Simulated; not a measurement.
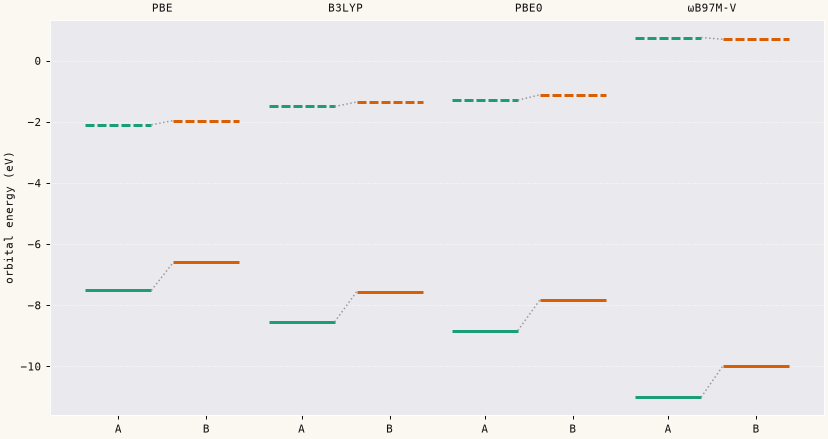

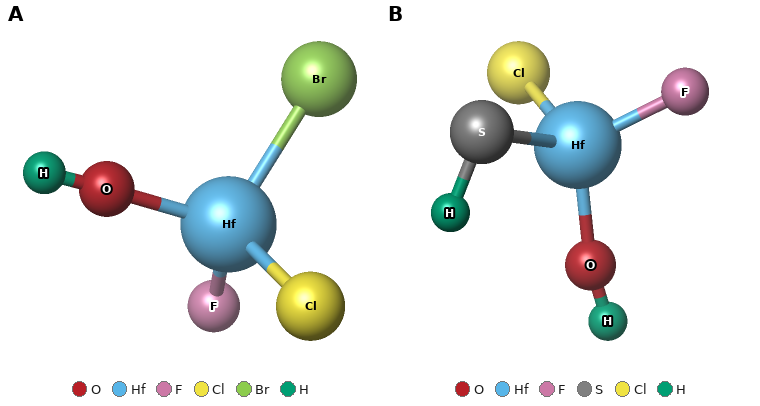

One change: A, HfHOBrClF (SMILES [OH][Hf@]([F])([Cl])[Br]), becomes B, HfH₂SOClF (SMILES [OH][Hf@]([F])([SH])[Cl]). Br on Hf is replaced by SH. HOMO (solid) and LUMO (dashed) computed in def2-TZVPP at PBE0-D4/def2-TZVP geometries, both minima by their frequencies, gas phase. Empty levels above zero depend strongly on the basis.

### What does the change do to HOMO and LUMO?

PBE: the HOMO rises by 0.92 eV, the LUMO rises by 0.14 eV, and the separation goes from 5.42 to 4.64 eV. B3LYP: the HOMO rises by 0.99 eV, the LUMO rises by 0.15 eV, and the separation goes from 7.05 to 6.21 eV. PBE0: the HOMO rises by 1.00 eV, the LUMO rises by 0.17 eV, and the separation goes from 7.54 to 6.71 eV. ωB97M-V: the HOMO rises by 1.04 eV, the LUMO falls by 0.06 eV, and the separation goes from 11.77 to 10.67 eV.

### Do the functionals agree on the effect?

Not on every direction; the HOMO shift lies between 0.92 and 1.04 eV and the LUMO shift between −0.06 and 0.17 eV, while the separations themselves differ by up to 6.3 eV between functionals.

Note: core potentials past krypton; spin-orbit coupling is left out, and with Hf it can shift these values.
